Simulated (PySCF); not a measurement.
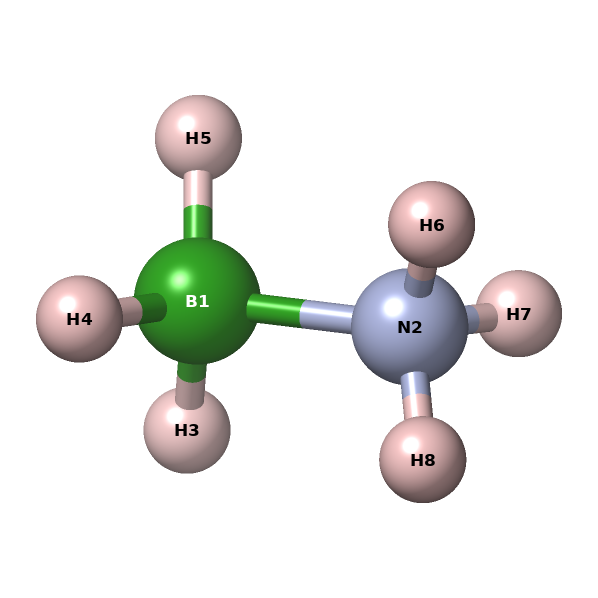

The geometry was computed by an optimisation with PBE0-D3(BJ)/def2-SVP. No frequency run is at hand to confirm it as a minimum. Properties computed with delta-SCF UKS CAM-B3LYP, pcX-2 on the ionised atom, pcseg-1 elsewhere, spin-free X2C (PySCF 2.14.0).

Give the core-electron binding energies (to vacuum) of B1 1s, N2 1s.

```csv
atom,level,binding energy (eV)
B1,1s,194.1
N2,1s,408.1
```

Time and hardware: the PySCF run behind this (8 atoms in its input) needed 5.7 s (wall time) on one thread of Intel Xeon Platinum 8259CL, with a peak memory of 0.38 GiB. The host was shared with other jobs, which can slow a run.
